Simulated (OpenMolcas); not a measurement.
# Frequency calculation of C2H6AlN (part 2 of 2)

C2H6AlN; HF/6-31G*, RHF (OpenMolcas 26.06). The run did not end well. The geometry comes from this level: PBE0-D4/def2-TZVP.

Geometry of the input (Å):
```
C  -0.9995  1.5443  -1.2166
C  -0.3445  0.5335  -0.4244
N  0.1753  -0.2677  0.2040
Al 1.0996  -1.6823  1.3179
H  -1.4989  2.2585  -0.5600
H  -1.7384  1.0771  -1.8697
H  -0.2611  2.0690  -1.8250
H  0.5381  -2.9911  0.5886
H  0.4910  -1.3171  2.7520
H  2.6213  -1.2753  1.0362
```

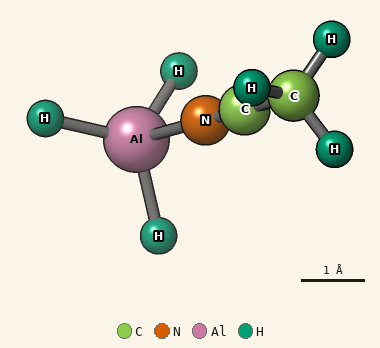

**Figure 1.** The input geometry (ball-and-stick view, seen at a tilt). Sticks mark near contacts.

Log, continued
```
      Molecular charge                           0.000

++    Optimization specifications:
      ----------------------------

      SCF Algorithm: Conventional
      Minimized density differences are used
      Number of density matrices in core                 5
      Maximum number of NDDO SCF iterations            400
      Maximum number of HF SCF iterations              400
      Threshold for SCF energy change             1.00E-09
      Threshold for density matrix                1.00E-04
      Threshold for Fock matrix                   1.50E-04
      Threshold for linear dependence             1.00E-09
      Threshold at which DIIS is turned on        1.50E-01
      Maximum depth in the DIIS procedure                5
      Maximum depth in the BFGS Hessian update          30
      Threshold at which QNR/C2DIIS is turned on  7.50E-02
      Threshold for Norm(delta) (QNR/C2DIIS)      1.00E-03
      All orbitals punched on: SCFORB
--

      Input vectors read from INPORB
      Orbital file label: *Guess orbitals

++ Convergence information
                                   SCF        iterations: Energy and convergence statistics

Iter     Tot. SCF        One-elec.       Two-elec.     Energy      Max Dij or  Max Fij      DNorm      TNorm      AccCon     Time
         Energy          Energy          Energy        Change      Delta Norm                                                in Sec.
   1  -375.022620270  -773.141808588   266.534904723   0.00E+00    3.70E-01*   1.83E-01*    7.16E+00   1.88E+02   None         0.
   2  -375.384229746  -776.959114618   269.990601277  -3.62E-01*   3.25E-01*   1.20E-01*    1.99E+00   1.90E+02   EDIIS        0.
   3  -375.432175690  -777.914993772   270.898534487  -4.79E-02*   5.11E-02*   5.92E-02*    1.20E+00   1.90E+02   EDIIS        0.
   4  -375.568786234  -776.992912271   269.839842442  -1.37E-01*   1.16E-02*   6.63E-03*    2.58E-01   1.90E+02   c2DIIS       0.
   5  -375.571014200  -777.245867561   270.090569765  -2.23E-03*   6.26E-03*   1.67E-03*    6.97E-02   1.90E+02   QNRc2DIIS    0.
   6  -375.571108046  -777.194809518   270.039417876  -9.38E-05*   3.51E-03*   7.94E-04*    1.44E-02   1.90E+02   QNRc2DIIS    0.
   7  -375.571123594  -777.210687680   270.055280490  -1.55E-05*   8.61E-04    3.25E-04*    3.19E-03   1.90E+02   QNRc2DIIS    0.
   8  -375.571124558  -777.211962247   270.056554093  -9.64E-07*   3.07E-04    1.34E-04     7.66E-04   1.90E+02   QNRc2DIIS    0.
   9  -375.571124858  -777.210934363   270.055525910  -3.00E-07*   5.05E-05    1.52E-05     1.96E-04   1.90E+02   QNRc2DIIS    0.
  10  -375.571124863  -777.210952454   270.055543995  -5.07E-09*   1.02E-05    2.98E-06     1.35E-04   1.90E+02   QNRc2DIIS    0.
  11  -375.571124863  -777.210997957   270.055589498  -2.44E-10    2.02E-06    7.38E-07     1.80E-05   1.90E+02   QNRc2DIIS    0.

       Convergence after  11 Iterations
--

 *****************************************************************************************************************************
 *                                             SCF/KS-DFT Program, Final results                                             *
 *                                                       Final Results                                                       *
 *****************************************************************************************************************************

::    Total SCF energy                               -375.5711248633
      One-electron energy                            -777.2109979571
      Two-electron energy                             270.0555894983
      Nuclear repulsion energy                        131.5842835955
      Kinetic energy (interpolated)                   375.2419018038
      Virial theorem                                    1.0008773622
      Total spin, S(S+1)                                0.0000000000
      Total spin, S                                     0.0000000000
      Max non-diagonal density matrix element           0.0000014570
      Max non-diagonal Fock matrix element              0.0000000976

      No orbitals printed

++    Molecular charges:
      ------------------

      Mulliken charges per centre
      ---------------------------

                C1      C2      N3      AL4     H5      H6      H7      H8      H9      H10
      Total    6.5461  5.5540  7.4778 12.4954  0.7437  0.7437  0.7437  1.2318  1.2318  1.2319

      N-E     -0.5461  0.4460 -0.4778  0.5046  0.2563  0.2563  0.2563 -0.2318 -0.2318 -0.2319

      Total electronic charge=   38.000000

      Total            charge=   -0.000000
--

++    Molecular properties:
      ---------------------

      Charge (e):
                      =   -0.0000
      Dipole Moment (debye):
      Origin of the operator (angstrom)=    0.2273   -0.3433    0.2653
                   X= -4.0198E+00               Y=  6.1756E+00               Z= -4.8523E+00           Total=  8.8227E+00
      Quadrupole Moment (debye*angstrom):
      Origin of the operator (angstrom)=    0.2273   -0.3433    0.2653
                  XX= -3.4906E+01              XY= -2.9698E+00              XZ=  2.3328E+00              YY= -3.2272E+01
                  YZ= -3.5865E+00              ZZ= -3.4021E+01
      In traceless form (debye*angstrom)
                  XX= -1.7598E+00              XY= -4.4547E+00              XZ=  3.4993E+00              YY=  2.1913E+00
                  YZ= -5.3797E+00              ZZ= -4.3156E-01
--

--- Stop Module: scf /rc=_RC_ALL_IS_WELL_ ---
--- Module scf spent 2 seconds ---

--- Start Module: slapaf ---

                                              &SLAPAF

                       available to each process: 1.9 GB of memory, 1 thread

--- Stop Module: slapaf /rc=_RC_INVOKED_OTHER_MODULE_ ---

--- Start Module: alaska ---

                                              &ALASKA

                       available to each process: 1.9 GB of memory, 1 thread

                     Threshold for contributions to the gradient: 1.000E-07

                    ********************************************
                    * Symmetry Adapted Cartesian Displacements *
                    ********************************************

           Irreducible representation : a
           Basis function(s) of irrep: x, y, xy, Rz, z, xz, Ry, yz, Rx, I

 Basis Label        Type   Center Phase
   1   C1           x         1     1
   2   C1           y         1     1
   3   C1           z         1     1
   4   C2           x         2     1
   5   C2           y         2     1
   6   C2           z         2     1
   7   N3           x         3     1
   8   N3           y         3     1
   9   N3           z         3     1
  10   AL4          x         4     1
  11   AL4          y         4     1
  12   AL4          z         4     1
  13   H5           x         5     1
  14   H5           y         5     1
  15   H5           z         5     1
  16   H6           x         6     1
  17   H6           y         6     1
  18   H6           z         6     1
  19   H7           x         7     1
  20   H7           y         7     1
  21   H7           z         7     1
  22   H8           x         8     1
  23   H8           y         8     1
  24   H8           z         8     1
  25   H9           x         9     1
  26   H9           y         9     1
  27   H9           z         9     1
  28   H10          x        10     1
  29   H10          y        10     1
  30   H10          z        10     1

                     No automatic utilization of translational and rotational invariance of the energy is employed.

 Conventional ERI gradients!

 **************************************************
 *              Molecular gradients               *
 **************************************************

  Irreducible representation: a
 ------------------------------------------------------------------------------------------
                              X                       Y                       Z
 ------------------------------------------------------------------------------------------
  C1                1.03124155810135E-02   -1.58468171373265E-02    1.25058968537148E-02
  C2               -2.61961253134952E-02    4.03726199380117E-02   -3.16764900263813E-02
  N3                2.36706594626721E-02   -3.64680309541772E-02    2.86116917431274E-02
  AL4              -3.57175391874520E-03    5.43910591377728E-03   -4.29197809898962E-03
  H5               -2.94567373385424E-03    4.22304573763199E-03    3.74282273840620E-03
  H6               -4.37357307460795E-03   -2.64643235211071E-03   -3.88753081018045E-03
  H7                4.24647807995604E-03    3.12706565423260E-03   -3.60820064350498E-03
  H8               -3.59686041078833E-04    6.30310265738565E-04   -4.41183684184887E-04
  H9               -3.67789830282295E-04    5.83325288579850E-04   -4.96630826960498E-04
  H10              -4.14951211613168E-04    5.85807645649528E-04   -4.58397245012732E-04
 ------------------------------------------------------------------------------------------

--- Stop Module: alaska /rc=_RC_ALL_IS_WELL_ ---
--- Module alaska spent 1 second ---

--- Start Module: slapaf ---

                                              &SLAPAF

                       available to each process: 1.9 GB of memory, 1 thread

++       Slapaf input parameters:
         ------------------------

 Maximum number of iterations:                50
 Convergence test a la Schlegel.
 Convergence criterion on gradient/para.<=: 3.0E-04
 Convergence criterion on step/parameter<=: 3.0E-04
 Convergence criterion on energy change <=: 0.0E+00
 Parameters for step-restricted optimization
 Maximum step length (initial seed):       3.00E-01

 -RFO activated with parameters:
   Maximum number of data points used in RFO:      5
 Line search is performed

 -Optimization for minimum.
  Optimization method: RS-RFO.

 -Initial Hessian guessed by Hessian Model Function (HMF).
  HMF augmented with weak interactions.

 -Hessian update method: Broyden-Fletcher-Goldfarb-Shanno
  Maximum number of points in Hessian update:  5

 -Relaxation will be done on non-redundant internal coordinates, based on
  force constant weighted redundant internal coordinates.

--

 ******************************************
 * Statistics of the internal coordinates *
 ******************************************
 Translations and Rotations:         0
 Bonds                     :         9
 Angles                    :        16
 Torsions                  :         0
 Out-of-plane angles       :         3

  Too many iterations in RS
 RS_RFO: ABS(dq(i)) > Thr_Check
         Probably an error.

--- Stop Module: slapaf /rc=-6 ---

.########################.
.# Non-zero return code #.
.########################.

    Timing: Wall=6.22 User=5.20 System=0.95
```

What the run reported

```tsv
quantity	value
outcome	ended with an error
basis functions	76
hardware	1 thread of Intel Xeon @ 2.90GHz (Ice Lake), 64 GiB of memory available, shared host
wall time	6.6 s
peak memory	0.43 GiB
```

What went wrong

The run ended with an error.
